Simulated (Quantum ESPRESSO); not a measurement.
# Energy and gap at +3 % biaxial strain: puckered SnTe, 1 layer

Method. Quantum ESPRESSO 7.5 driven by ASE, PBE, GBRV ultrasoft, ESM (bc1); atomic heights clamped; cell area 20.967 Å² at zero strain.

```tsv
strain (%)	energy (meV a cell)	gap on the mesh (eV)
−3	83.50	0.810
−1.5	18.31	0.851
0	0.00	0.894
+1.5	21.26	0.937
```

One more run was made and is withheld. What are energy and gap at +3 %, and how stiff is the sheet?

By hand: About zero, E'' = (18.31 + 21.26 − 2 × 0.00)/1.5² = 17.59 meV per %² and E' = (21.26 − 18.31)/3 = 0.98 meV per %. With E = A K ε², where K = (C11 + C22)/2 + C12 (C11 + C12 for a hexagonal sheet), K = 17.59 × 10/(2 × 20.967) × 16.02 = 67 N/m. The parabola gives E(+3 %) = 0.00 + 3 × (0.98) + 4.5 × 17.59 = 82.1 meV. Continuing the last slope, the gap is 2 × 0.937 − 0.894 = 0.980 eV.

**Check.** E = 75.7 meV and the gap 0.979 eV. The parabola misses by +6.4 meV, too high, since bonds soften under tension. The gap's line misses by +0.001 eV.

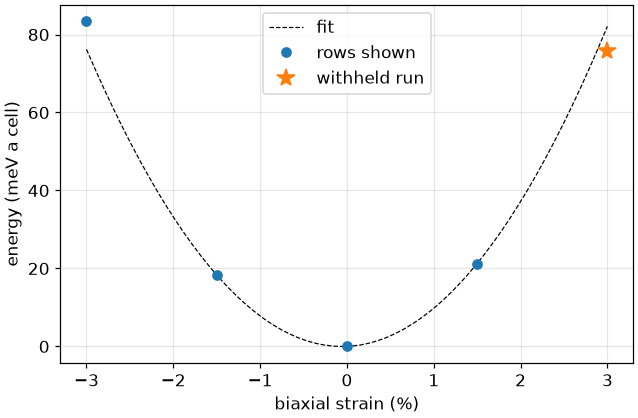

The rows shown, the fit and the withheld run.

Caveats: Clamped heights stiffen sheets with several planes. Semilocal gap, no spin-orbit coupling.

The run (Quantum ESPRESSO, whole script of 5 runs, PBE, SnTe, k-mesh 8×8×1, cutoff 40 Ry) took 8.5 min on 4 MPI ranks of Arm Neoverse V2, shared host.

[Logs are printed without paths, hosts, clocks, repeated set-up lines and the standing remarks that a program may print on its own settings, such as how far it seeks lower states.]
